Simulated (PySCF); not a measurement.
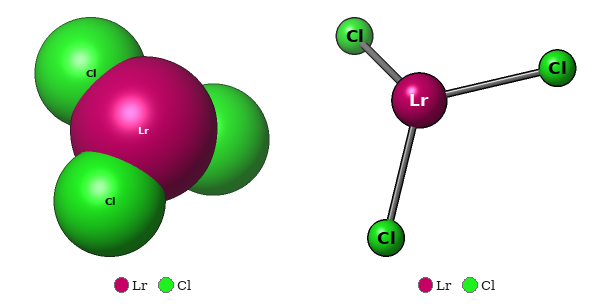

The same structure drawn twice, from different directions.

Charge 0, singlet.

Describe the molecule.

It has 4 atoms: 1 lawrencium and 3 chlorine (LrCl₃). This geometry has C3v symmetry.

More results for the same structure follow; atom numbers are the same in all pictures, views and colours differ. The geometry was computed by an optimisation with PBE/RSC97/def2-SVP with core potentials.

### Electronic properties

Level of theory: RKS-based PBE, Lr Stuttgart RSC 1997 with ECP60, Cl def2-SVP; scalar-relativistic core potentials; density fitting (PySCF 2.14.0).

> What is the HOMO–LUMO gap?

3.76 eV.

> Estimate the mean static polarisability.

67.0 bohr³.

> What is the harmonic zero-point energy?

7.2 kJ/mol.

> What is the dipole moment?

3.25 D.

### Charges

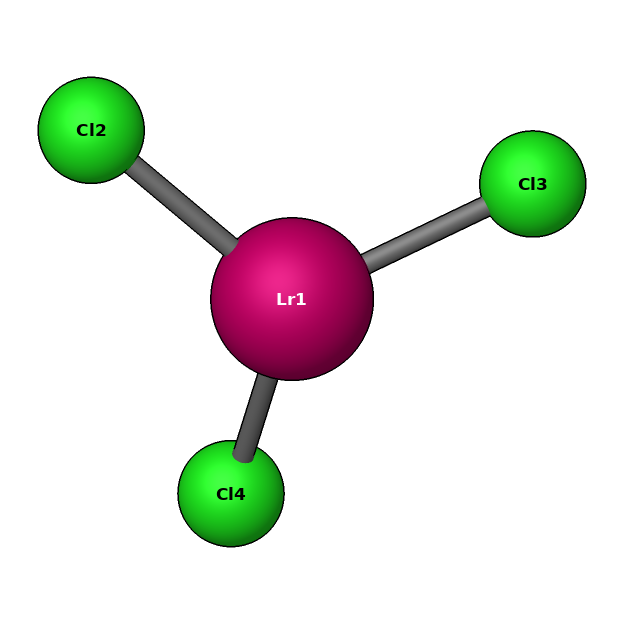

The questions are on Mulliken charges. Method: RKS-based PBE, Lr Stuttgart RSC 1997 with ECP60, Cl def2-SVP; scalar-relativistic core potentials; density fitting (PySCF 2.14.0).

List the Mulliken charges.

```tsv
atom	value (e)
Lr1	0.64
Cl2	−0.21
Cl3	−0.21
Cl4	−0.21
```

### Vibrations

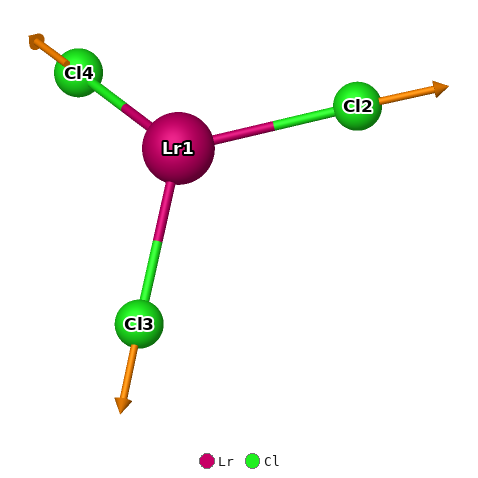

The arrows show one normal mode. Harmonic vibrations computed with RKS-based PBE, Lr Stuttgart RSC 1997 with ECP60, Cl def2-SVP; scalar-relativistic core potentials; density fitting (PySCF 2.14.0) at a stationary point of the same level.

> Describe the motion.

Mostly in-phase stretching of 3 Lr–Cl bonds.

> At what wavenumber does it lie?

331 cm⁻¹, symmetry a1 in C3v, infrared intensity 2.3 km/mol; it is mode 4 of 6 counted from the lowest.

Mulliken values depend strongly on the basis set and can even reverse the polarity of a bond. The search tried a few shapes and spins; others may lie lower.

Run time: the PySCF run behind this (4 atoms in its input) took 68 s of wall time on 4 threads (processor not recorded).
